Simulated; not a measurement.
# States layer by layer in B/Pt(100)

The density of states of B/Pt(100), projected onto the atoms of each layer (PBE, 6 × 6 k-points in the plane). Symbols along the top name the layers, the dashed line is the Fermi level. The brightest or darkest 1 % of values share one colour.

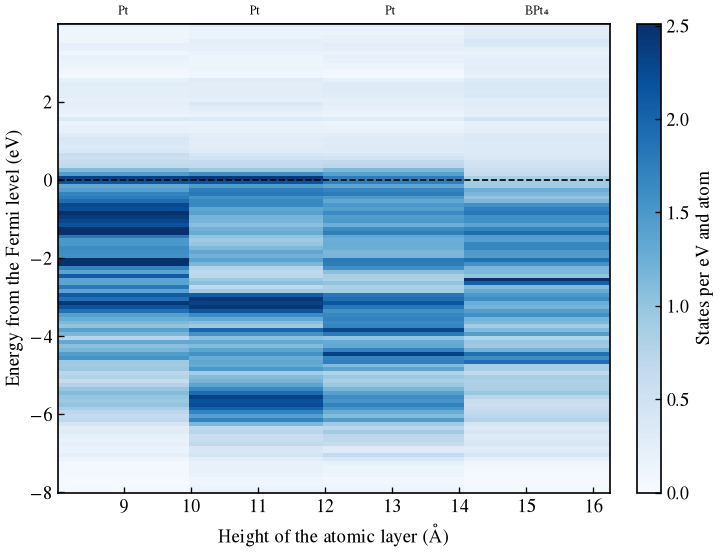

Within 1 eV of the Fermi level the Pt layer at 9.0 Å has the most states, 1.41 per eV and atom, and the BPt₄ layer at 15.2 Å the fewest, 0.89. There is one B atom to 30.7 Å² of surface. B sits on the upper face alone, in hollows; whether it would rather sit elsewhere isn't told here. The lower face is bare. Spin–orbit coupling is left out.

Unless a measurement is named, the values are calculated.

Cost of the run (relaxation of atoms and DOS, PBE, BPt16, 17 atoms, k-mesh 6×6×1, cutoff 420 eV): 5 min of wall time on 4 threads of Arm Neoverse V1, shared host.
